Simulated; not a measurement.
**CaTiO3 (model cell, started as cubic perovskite with Ti in the octahedra): following an unstable mode**

Which phase does CaTiO3 (model cell, started as cubic perovskite with Ti in the octahedra) fall into along its unstable mode, and how much energy does it gain?

Main program and level: unnamed code; DFT LDA, scalar-relativistic, plane waves, PAW; PAW set soft_1.

### Step 1. Set-up

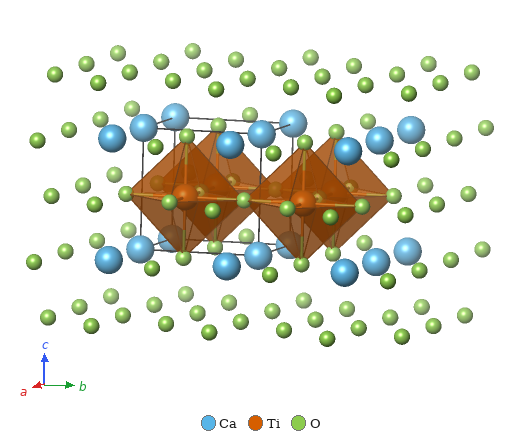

The starting structure, seen slightly off an axis (calcium blue, titanium orange, oxygen green). 2×2×1 cells are drawn. Some periodic images of atoms are drawn too.

### Step 2. Response at finite wavevector

The cell comes from relaxations at this level that are not shown. Stability and thermal properties need the whole zone. Linear response on a 4×4×4 q mesh gives force constants as far as a supercell of that size would, and the tensors from the zone-centre run are typed in so that the long-range dipole term is interpolated apart.

The input, input.yaml:

```yaml
crystal:
  lattice:
    - [3.8043919271, 0.0, 0.0]
    - [0.0, 3.8043919271, 0.0]
    - [0.0, 0.0, 3.8043919271]
  atoms:
    - { symbol: Ca, position: [0.0, 0.0, 0.0] }
    - { symbol: Ti, position: [0.5, 0.5, 0.5] }
    - { symbol: O, position: [0.5, 0.5, 0.0] }
    - { symbol: O, position: [0.5, 0.0, 0.5] }
    - { symbol: O, position: [0.0, 0.5, 0.5] }
kpoints:
  mp_grid: { grid: [8, 8, 8] }
hamiltonian:
  xc: lda
  pseudopotentials: { kind: paw, paw: { folder: soft_1 }, xc_functional: pbe }
scf:
  occupations: { method: fixed }
output:
  eigenvalues: true
phonons:
  method: dfpt
  qmesh: [4, 4, 4]
  temperatures: { t_max: 1000, t_step: 50 }
  qpath:
    path:
      - [[0.0, 0.0, 0.0], [0.0, 0.5, 0.0], [0.5, 0.5, 0.0], [0.0, 0.0, 0.0], [0.5, 0.5, 0.5], [0.0, 0.5, 0.0]]
      - [[0.5, 0.5, 0.5], [0.5, 0.5, 0.0]]
    npoints: 10
  non_analytic_term:
    high_frequency_dielectric_tensor: [[6.2836, 0.0, 0.0], [0.0, 6.2836, 0.0], [0.0, 0.0, 6.2836]]
    born_effective_charges:
      - { species: Ca, tensor: [[2.5814, 0.0, 0.0], [0.0, 2.5814, 0.0], [0.0, 0.0, 2.5814]] }
      - { species: Ti, tensor: [[7.278, 0.0, 0.0], [0.0, 7.278, 0.0], [0.0, 0.0, 7.278]] }
      - { species: O, tensor: [[-2.0488, 0.0, 0.0], [0.0, -2.0488, 0.0], [0.0, 0.0, -5.7617]] }
      - { species: O, tensor: [[-2.0488, 0.0, 0.0], [0.0, -5.7617, 0.0], [0.0, 0.0, -2.0488]] }
      - { species: O, tensor: [[-5.7617, 0.0, 0.0], [0.0, -2.0488, 0.0], [0.0, 0.0, -2.0488]] }
    source: "zone-centre run at this cell"
```

Started as:

```
$ dft run input.yaml --threads 4 --pin off --max-ram 16384MiB --backend cpu --events-out ev --progress --plain --runs-dir out
```

Numbers of over 12 decimals in the logs are rounded to 6 here.

Output:

```text
Engine: dft, x86_64-unknown-linux-gnu
Pseudopotentials: kind: paw
Pseudopotential: Ca, paw, valence charge 10, recommended cutoff 420 eV (normal), soft_1/Ca.paw
Pseudopotential: Ti, paw, valence charge 12, recommended cutoff 420 eV (normal), soft_1/Ti.paw
Pseudopotential: O, paw, valence charge 6, recommended cutoff 420 eV (normal), soft_1/O.paw
Functional definition: SPW92
  exchange = slater_x
  correlation = pw_c
Crystal: 5 atoms, lattice volume = 55.062 Å³
Basis set: ecut = 420 eV, 1045 PW (Γ), exchange–correlation on 54×54×54 points (8 copies of the dense FFT grid, shifted against one another)
Bands: 25, of which v1, the nominal top of the filled ones, is band 20 counted from 1 (19 counted from 0)
Symmetry: 48 space group operations
k-points: 35 of 512
Non-local potential: Ca, projectors of the file, l = 0: 3, l = 1: 2, l = 2: 2
Non-local potential: Ti, projectors of the file, l = 0: 3, l = 1: 2, l = 2: 3, l = 3: 1
Non-local potential: O, projectors of the file, l = 0: 2, l = 1: 2, l = 2: 1
PAW form: soft (Blöchl's): semilocal exchange-correlation on the pseudo side does not see the compensation charge
PAW frozen core: Ca, regenerated for the run's functional, and the local potential with it (the file was generated under x = pbe(κ = 0.804, μ = 0.219515), c = pbe(β = 0.066725))
PAW frozen core: Ti, regenerated for the run's functional, and the local potential with it (the file was generated under x = pbe(κ = 0.804, μ = 0.219515), c = pbe(β = 0.066725))
PAW frozen core: O, regenerated for the run's functional, and the local potential with it (the file was generated under x = pbe(κ = 0.804, μ = 0.219515), c = pbe(β = 0.066725))
PAW one-centre angular grid: Ca, 110 points (default); XC on 64 Gauss nodes
PAW one-centre angular grid: Ti, 590 points (default); XC on 64 Gauss nodes
PAW one-centre angular grid: O, 110 points (default); XC on 64 Gauss nodes
Initial density: superposition of atomic densities (chi_scale 0.1, normalization cell, long waves kept (reshape's long-wave potential 0.00 eV rms))
Initial wavefunctions: pseudopotential atomic-orbital guess
Functional: x = slater, c = lda
SCF iter   1: F=—  HF=-5897.709181 eV  |F-HF|=—  |Δ(HF+E_count)|=         —  Δρ=5.63e-2  dr2=1.43e0  ethr=3.10e-3  ⟨swp⟩=4.7  Hψ=3507  notcnv=0  defer=54
preconditioner: auto → Resta (q_TF=auto, 2.587 Å⁻¹)  ε∞=5.1  [insulator: Δε(μ)=1.838 eV  Ē_g=13.564 eV  n_scr=18 (ndim 8)  ℏωp=27.4 eV  f_vac=0.000  ε∞_Penn≈5.1]
SCF iter   2: F=—  HF=-5897.389362 eV  |F-HF|=—  |Δ(HF+E_count)|=   3.20e-1  Δρ=2.76e-2  dr2=3.66e-1  ethr=3.10e-3  ⟨swp⟩=2.3  Hψ=1786  notcnv=0  defer=67
SCF iter   3: F=—  HF=-5897.331494 eV  |F-HF|=—  |Δ(HF+E_count)|=   5.79e-2  Δρ=1.29e-2  dr2=6.88e-2  ethr=9.15e-4  ⟨swp⟩=2.8  Hψ=1933  notcnv=0  defer=81
SCF iter   4: F=—  HF=-5897.322332 eV  |F-HF|=—  |Δ(HF+E_count)|=   9.16e-3  Δρ=6.20e-3  dr2=1.90e-2  ethr=1.72e-4  ⟨swp⟩=2.8  Hψ=1420  notcnv=0  defer=86
SCF iter   5: F=—  HF=-5897.319412 eV  |F-HF|=—  |Δ(HF+E_count)|=   2.92e-3  Δρ=1.76e-3  dr2=1.42e-3  ethr=4.76e-5  ⟨swp⟩=2.7  Hψ=1256  notcnv=0  defer=95
SCF iter   6: F=—  HF=-5897.319327 eV  |F-HF|=—  |Δ(HF+E_count)|=   8.57e-5  Δρ=3.82e-4  dr2=6.84e-5  ethr=3.55e-6  ⟨swp⟩=2.1  Hψ=1242  notcnv=0  defer=97
SCF iter   7: F=—  HF=-5897.319339 eV  |F-HF|=—  |Δ(HF+E_count)|=   1.21e-5  Δρ=5.79e-5  dr2=1.71e-6  ethr=1.71e-7  ⟨swp⟩=2.3  Hψ=1395  notcnv=0  defer=66
SCF iter   8: F=—  HF=-5897.319335 eV  |F-HF|=—  |Δ(HF+E_count)|=   3.33e-6  Δρ=6.47e-6  dr2=1.85e-8  ethr=4.29e-9  ⟨swp⟩=2.8  Hψ=1637  notcnv=0  defer=59
SCF iter   9: F=—  HF=-5897.319335 eV  |F-HF|=—  |Δ(HF+E_count)|=   5.31e-9  Δρ=1.09e-6  dr2=5.55e-10  ethr=4.62e-11  ⟨swp⟩=2.5  Hψ=1472  notcnv=0  defer=59
SCF iter  10: F=—  HF=-5897.319335 eV  |F-HF|=—  |Δ(HF+E_count)|=  7.64e-11  Δρ=2.09e-7  dr2=1.25e-11  ethr=1.39e-12  ⟨swp⟩=2.0  Hψ=1250  notcnv=0  defer=59
SCF iter  11: F=-5897.319335 eV  HF=-5897.319335 eV  |F-HF|=0.00e0  |Δ(HF+E_count)|=  1.82e-12  Δρ=2.21e-8  dr2=4.35e-13  ethr=1.00e-12  ⟨swp⟩=10.9  Hψ=4939  notcnv=0
SCF 1 converged in 11 iterations: F = -5897.319335 eV  dr2 = 4.35e-13
  greatest PAW one-centre occupation: 0.998 electrons in one spin orbital (limit 2), on the Ti atom at site 1 (counted from 0), in its partial waves of l = 0
NSCF: frozen V_eff on 35 k-points
NSCF: frozen V_eff on 125 k-points
DFPT response loops at q = (0, 0, 0) (fractional): preconditioner auto → none (the input reference at scf.mixing.eps_inf says where Resta's filter doesn't serve); β = 0.50; Broyden in place of MSR1
NSCF: frozen V_eff on 400 k-points
DFPT response loops at q = (0, 0, 0.25) (fractional): preconditioner auto → Resta (q_TF=auto, 2.587 Å⁻¹)  ε∞=5.6 (no band partly filled); β = 1.00, the filter's whole step (`scf.mixing.beta` (0.50) is not read by the response loops at its default; to damp them type it under 1.00, their step now; it binds the ground state too); Broyden in place of MSR1
NSCF: frozen V_eff on 250 k-points
DFPT response loops at q = (0, 0, -0.5) (fractional): mixed as the last ones told, above
NSCF: frozen V_eff on 640 k-points
DFPT response loops at q = (0, 0.25, 0.25) (fractional): mixed as the last ones told, above
NSCF: frozen V_eff on 400 k-points
DFPT response loops at q = (0, 0.25, -0.5) (fractional): mixed as the last ones told, above
NSCF: frozen V_eff on 250 k-points
DFPT response loops at q = (0, -0.5, -0.5) (fractional): mixed as the last ones told, above
NSCF: frozen V_eff on 1024 k-points
DFPT response loops at q = (0.25, 0.25, 0.25) (fractional): mixed as the last ones told, above
NSCF: frozen V_eff on 640 k-points
DFPT response loops at q = (0.25, 0.25, -0.5) (fractional): mixed as the last ones told, above
NSCF: frozen V_eff on 400 k-points
DFPT response loops at q = (0.25, -0.5, -0.5) (fractional): mixed as the last ones told, above
NSCF: frozen V_eff on 250 k-points
DFPT response loops at q = (-0.5, -0.5, -0.5) (fractional): mixed as the last ones told, above
SCF converged after 11 iterations
Free energy (F): -5897.319335 eV
Harris-Foulkes:  -5897.319335 eV  (|F-HF|=0.00e0)
Internal energy: -5897.319335 eV  (E = F + TS)
E sigma→0 (E₀):  -5897.319335 eV
Fermi energy:    9.538776 eV
--- Per-component energies (eV) ---
  E_band       = -265.887298
  E_kinetic    = 1040.391527
  E_local      = -2458.688054  (includes V_loc(G=0)·N_el)
  E_nonlocal   = 318.126515
  E_hartree    = 895.983736
  E_xc         = -456.045077
  E_vxc        = -579.125250  (∫ρ·V_xc dr)
  E_paw        = -2270.226802  (= ΣΔE_a)
  E_vpaw       = -378.561860  (= ΣTr[D̂ρ^β])
  E_aug_tail   = 0.002372  (compensation charges beyond the density's cutoff)
  E_ewald      = -2967.763434
  E_core_change = 0.899881  (= ΣΔE_core)
  E_smearing   = -0.000000  (= −TS)
  E_closure    = -0.000000  (closes the sum)
  Σ components = -5897.319335   (vs F -5897.319335, Δ=0.00e0)
--- Band table (eV; the first three rows and the last of 35) ---
  k-point 0: bands = [... 16 lower, 8.2577, 9.1219, 9.1219, 9.1219, 11.4245, 11.4245, 11.4245, 14.0640, ... 1 higher]
  k-point 1: bands = [... 16 lower, 8.1034, 8.5770, 9.0264, 9.0264, 11.4557, 11.8323, 11.8323, 14.2555, ... 1 higher]
  k-point 2: bands = [... 16 lower, 7.5827, 7.7706, 8.9087, 8.9087, 11.5337, 12.6522, 12.6522, 14.4287, ... 1 higher]
  k-point 34: bands = [... 16 lower, 5.0008, 9.5388, 9.5388, 9.5388, 14.3907, 14.3907, 14.3907, 15.3618, ... 1 higher]
--- Phonons (Γ-DFPT): 4 representative perturbations + reference (Σ response iterations 12) ---
  ASR residual: 1.626e-5 → 0.000e0 eV/Å²; symmetrization residual: 4.369e-6 eV/Å²
  ASR residual per site (eV/Å²): 2.24e-6 3.47e-6 1.63e-5 1.63e-5 1.63e-5
  Γ frequencies (cm⁻¹): -146.79 -146.79 -146.79 0.00 0.00 0.00 131.11 131.11 131.11 185.25 185.25 185.25 614.82 614.82 614.82
--- Phonons (arbitrary-q DFPT): 10 irreducible q on the 4×4×4 mesh ---
  q = [0.0000, 0.0000, 0.0000] (star 1, of the zone-centre solve; hermiticity 4.94e-7, symmetrization 3.79e-13): -146.79 -146.79 -146.79 -0.00 0.00 0.00 131.11 131.11 131.11 185.25 185.25 185.25 614.82 614.82 614.82
  q = [0.0000, 0.0000, 0.2500] (star 6, 9 solved perturbations in 1560 linear systems a pass and spin channel, the states on 200 of 512 k-point pairs; hermiticity 2.49e-7, symmetrization 5.79e-14): -100.45 -100.45 71.00 71.00 159.38 162.13 162.13 174.42 220.01 221.56 221.56 477.58 606.06 606.06 854.60
  q = [0.0000, 0.0000, -0.5000] (star 3, 9 solved perturbations in 975 linear systems a pass and spin channel, the states on 125 of 512 k-point pairs; hermiticity 1.27e-7, symmetrization 2.63e-13): 39.07 39.07 73.20 73.20 139.87 139.87 202.56 204.37 269.55 284.77 284.77 538.64 595.87 595.87 838.57
  q = [0.0000, 0.2500, 0.2500] (star 12, 9 solved perturbations in 2460 linear systems a pass and spin channel, the states on 320 of 512 k-point pairs; hermiticity 2.96e-7, symmetrization 2.59e-14): -108.23 -48.60 23.13 101.99 135.56 182.27 207.01 207.63 225.16 322.17 373.25 474.71 597.14 622.05 875.28
  q = [0.0000, 0.2500, -0.5000] (star 12, 15 solved perturbations on 200 of 512 k-point pairs; hermiticity 1.37e-7, symmetrization 6.05e-15): -117.20 45.89 60.47 60.60 134.27 194.88 210.35 240.83 282.65 389.82 394.48 525.86 586.75 614.76 870.44
  q = [0.0000, -0.5000, -0.5000] (star 3, 9 solved perturbations in 975 linear systems a pass and spin channel, the states on 125 of 512 k-point pairs; hermiticity 1.15e-7, symmetrization 3.87e-14): -209.26 -28.14 -28.14 76.69 134.96 236.81 236.81 280.38 280.38 443.09 505.46 505.46 576.08 607.05 882.65
  q = [0.2500, 0.2500, 0.2500] (star 8, 4 solved perturbations in 1376 linear systems a pass and spin channel, the states on 512 of 512 k-point pairs; hermiticity 1.84e-7, symmetrization 1.87e-13): -96.12 -94.82 -94.82 72.63 72.63 91.31 304.62 308.11 308.11 372.24 372.24 470.71 610.27 610.27 894.76
  q = [0.2500, 0.2500, -0.5000] (star 12, 9 solved perturbations in 2460 linear systems a pass and spin channel, the states on 320 of 512 k-point pairs; hermiticity 1.34e-7, symmetrization 3.19e-14): -137.82 -101.74 -81.90 67.70 72.47 98.24 304.35 322.23 381.74 385.74 410.91 511.13 597.49 604.69 895.37
  q = [0.2500, -0.5000, -0.5000] (star 6, 9 solved perturbations in 1560 linear systems a pass and spin channel, the states on 200 of 512 k-point pairs; hermiticity 1.58e-7, symmetrization 1.86e-14): -215.18 -124.36 -124.36 86.71 86.71 88.60 326.35 376.87 376.87 436.03 487.95 487.95 587.63 593.14 905.77
  q = [-0.5000, -0.5000, -0.5000] (star 1, 4 solved perturbations in 350 linear systems a pass and spin channel, the states on 125 of 512 k-point pairs; hermiticity 7.19e-8, symmetrization 3.10e-13): -221.15 -221.15 -221.15 95.35 95.35 95.35 428.94 428.94 428.94 458.18 458.18 458.18 577.70 577.70 918.26
  sum rule: each row above includes the acoustic sum rule's correction from the zone centre's row sums; it moved no ω² by more than (0.53 cm⁻¹)²
  mesh force constants: q→R imaginary residual 1.33e-18; ASR residual 1.626e-5 → 0.000e0 eV/Å²; symmetrization residual 2.487e-14 eV/Å²
  interpolated dispersion: 63 rows × 15 modes
  density of states and harmonic sums: on the 16×16×16 q-mesh, interpolated from the force constants of a 4×4×4 supercell (with the dipole–dipole term of supplied tensors)
  largest difference from the sums on the solved wave vectors: F 6.71e-3 eV, S 1.09e-5 and C_V 6.04e-6 eV/K
  zero-point energy: 0.279683 eV/cell   skipped modes (ω ≤ 0): 364, of them read as no rigid motion or as one in doubt: 361 (2.197e0 modes/cell left out, lowest -221.15 cm⁻¹)   left out of the sums: 1.46e-1 of the cell's modes: C_V's classical limit lies that fraction below 3 k_B per atom; for a crystal, a wire or a layer, F and S can be off by more, and a phonons.interpolated_qmesh denser along its periods is the remedy for the sampling
```

Elapsed: 2.9 min, on 4 threads of AMD EPYC 9R45, shared host; peak memory 2 GiB; 11 min of CPU time.

In the SCF lines HF is the Harris–Foulkes energy and dr2 the Hartree energy of the density residual, in eV; the loop may stop once dr2 is under the threshold and the program's other checks hold. Hψ counts applications of the Hamiltonian.

Numbers from this step:

| Property | Result |
| --- | --- |
| gap on the k-mesh | 1.886 eV |
| volume per atom | 11.01 Å³ |
| sum-rule residual before enforcement | 1.63e-5 eV/Å² |
| lowest frequency on the path | -221.1 cm⁻¹ |
| point group | m-3m |
| highest frequency on the path or at a solved wavevector | 918.3 cm⁻¹ |
| highest optical mode at the zone centre (no LO-TO term) | 614.8 cm⁻¹ |
| lowest optical zone-centre mode | -146.8 cm⁻¹ |
| lowest mode on the q mesh (acoustic modes at Γ apart) | -221.2 cm⁻¹ |

Frequencies (cm⁻¹) solved at each irreducible wavevector; negative means imaginary. Frequencies by wavevector, by row:

```csv
q in reciprocal lattice units,star,mode 1,mode 2,mode 3,mode 4,mode 13,mode 14,mode 15
0 0 0,1,-146.8,-146.8,-146.8,0,614.8,614.8,614.8
0 0 0.25,6,-100.5,-100.5,71,71,606.1,606.1,854.6
0 0 -0.5,3,39.1,39.1,73.2,73.2,595.9,595.9,838.6
0 0.25 0.25,12,-108.2,-48.6,23.1,102,597.1,622,875.3
0 0.25 -0.5,12,-117.2,45.9,60.5,60.6,586.8,614.8,870.4
0 -0.5 -0.5,3,-209.3,-28.1,-28.1,76.7,576.1,607,882.6
0.25 0.25 0.25,8,-96.1,-94.8,-94.8,72.6,610.3,610.3,894.8
0.25 0.25 -0.5,12,-137.8,-101.7,-81.9,67.7,597.5,604.7,895.4
0.25 -0.5 -0.5,6,-215.2,-124.4,-124.4,86.7,587.6,593.1,905.8
-0.5 -0.5 -0.5,1,-221.2,-221.2,-221.2,95.3,577.7,577.7,918.3
```

Interpolated from a 4×4×4 q mesh, with the LO-TO term (at Γ the limit along the path; where Γ stands inside the path, tables give the limit on arrival). Phonon branches along the path, in cm⁻¹:

```csv
point,branch 1,branch 2,branch 3,branch 4,branch 12,branch 13,branch 14,branch 15
Γ,-147,-147,0,0,430,615,615,859
X,39,39,73,73,539,596,596,839
M,-209,-28,-28,77,506,576,607,883
Γ,-147,-147,0,0,430,615,615,859
R,-221,-221,-221,95,458,578,578,918
X,39,39,73,73,539,596,596,839
jump to R,-221,-221,-221,95,458,578,578,918
M,-209,-28,-28,77,506,576,607,883
```

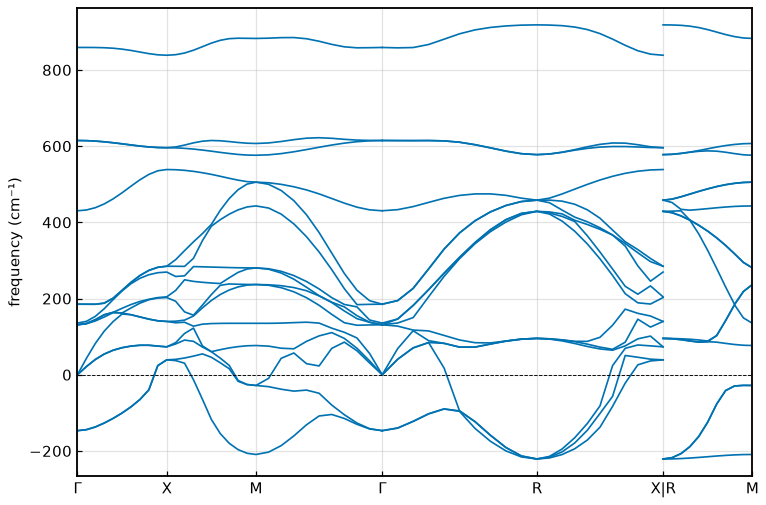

Phonon branches along the path.

Symmetry leaves 10 wavevectors to solve. The lowest mode among them, the acoustic zeros apart, lies at q = (-0.5, -0.5, -0.5) and is imaginary, 221.2i cm⁻¹, so the energy falls along it.

### Step 3. The mode frozen in, largest atomic shift 0 Å

The mode followed lies at q = (-0.5, -0.5, -0.5) with frequency 221.1i cm⁻¹ and is 3-fold degenerate, the softest among the wavevectors solved. At small amplitude the distorted cell has space group no. 167 by a symmetry search on the positions. The undistorted cell that holds it gives the zero of energy on the same k mesh.

System of this step: CaTiO3 (model cell, started as cubic perovskite with Ti in the octahedra). It takes space group Pm-3m (No. 221, cubic). The conventional cell has a = 3.804 Å, b = 3.804 Å, c = 3.804 Å, α = 90.00°, β = 90.00°, γ = 90.00°. Nearest to Ca lie 12 O at 2.69 Å. Nearest to Ti lie 6 O at 1.90 Å. Nearest to O lie 2 Ti at 1.90 Å and 4 Ca at 2.69 Å. Farther neighbours and most contacts between anions are not listed.

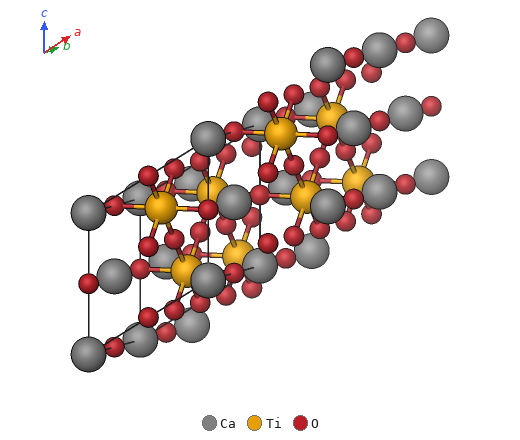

The cell of this step (calcium grey, titanium orange, oxygen red). 2×2×1 cells are drawn. Some periodic images of atoms are drawn too.

The input, input.yaml:

```yaml
crystal:
  lattice:
    - [3.8043919271, 3.8043919271, 0.0]
    - [3.8043919271, 0.0, 3.8043919271]
    - [3.8043919271, 0.0, -3.8043919271]
  atoms:
    - { symbol: Ca, position: [0.0, 0.0, 0.0] }
    - { symbol: Ca, position: [0.0, 0.5, 0.5] }
    - { symbol: Ti, position: [0.5, 0.25, 0.75] }
    - { symbol: Ti, position: [0.5, 0.75, 0.25] }
    - { symbol: O, position: [0.5, 0.0, 0.0] }
    - { symbol: O, position: [0.5, 0.5, 0.5] }
    - { symbol: O, position: [0.0, 0.5, 0.0] }
    - { symbol: O, position: [0.0, 0.0, 0.5] }
    - { symbol: O, position: [0.5, 0.0, 0.5] }
    - { symbol: O, position: [0.5, 0.5, 0.0] }
kpoints:
  mp_grid: { grid: [8, 8, 8] }
hamiltonian:
  xc: lda
  pseudopotentials: { kind: paw, paw: { folder: soft_1 }, xc_functional: pbe }
scf:
  occupations: { method: gaussian, width: 0.02 }
output:
  forces: true
  stress: true
  eigenvalues: true
```

Output:

```text
[...]
Crystal: 10 atoms, lattice volume = 110.125 Å³
Basis set: ecut = 420 eV, 2109 PW (Γ)
Bands: 50, of which v1, the nominal top of the filled ones, is band 40 counted from 1 (39 counted from 0)
Symmetry: 96 space group operations
[...]
k-points: 29 of 512
[...]
k-point 0: bands = [... 36 lower, 9.1218, 9.5387, 9.5387, 9.5387, 11.4246, 11.4246, 11.4246, 14.0640, ... 5 higher]
  k-point 1: bands = [... 36 lower, 8.9592, 9.4077, 9.4077, 9.4836, 11.6062, 11.6565, 11.6565, 14.2467, ... 5 higher]
  k-point 2: bands = [... 36 lower, 8.6392, 9.0873, 9.0873, 9.3301, 12.0288, 12.1377, 12.1377, 13.9716, ... 5 higher]
  k-point 28: bands = [... 36 lower, 8.2143, 8.2143, 8.7919, 8.7919, 12.7450, 12.7450, 13.6693, 13.6693, ... 5 higher]
[key lines of the parts left out:]
SCF converged after 8 iterations
Free energy (F): -11794.638635 eV
Fermi energy:    10.481654 eV
P = ⅓ Tr σ = -0.0036 GPa (-0.036 kbar)
```

Elapsed: 1.1 s, on 4 threads; peak memory 0.55 GiB; 3.8 s of CPU time.

This step gave:

| Property | Result |
| --- | --- |
| pressure | -0.003631 GPa |
| energy from the undistorted cell | 0 meV/atom |

At this level the gap is 1.89 eV on the k-mesh of the self-consistent run, which can miss the band edges.

(Continued in part 2 of 3.)

[Logs are printed without paths, hosts, clocks, repeated set-up lines and the standing remarks that a program may print on its own settings, such as how far it seeks lower states.]

[Hosts, paths, dates, database ids (printed as entryN), source tags and the programs' standing remarks are cut or masked in the printed files.]
